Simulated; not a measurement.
# The band structure of bismuthene bilayer in an electric field

Bismuthene bilayer, a = 4.207 Å in the plane. Calculated with the PBEsol functional (a plane-wave cutoff of 420 eV and 12 × 12 × 1 k-points). The field stands at right angles to the layer. Each panel has its zero at its own valence-band top.

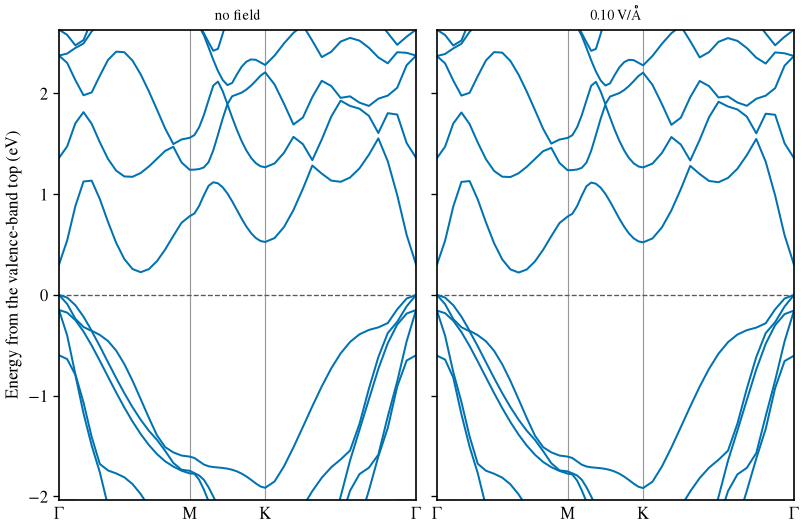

| field | gap on the path (eV) | smallest vertical gap (eV) | valence top | conduction bottom |
| --- | --- | --- | --- | --- |
| no field | 0.23 | 0.30 | Γ | between M and Γ (about 38 % of the way from M) |
| 0.10 V/Å | 0.22 | 0.30 | Γ | between M and Γ (about 38 % of the way from M) |

The gap on this path changes by less than 0.01 eV. Spin–orbit coupling is left out.

Wall times of the underlying runs (PBEsol-D3(BJ), Bi, 4 atoms, k-mesh 12×12×1, cutoff 420 eV), all on 4 threads of Arm Neoverse V2, shared host:

| run | wall time |
| --- | --- |
| SCF, bands and DOS | 18 s |
| SCF and bands | 13 s |
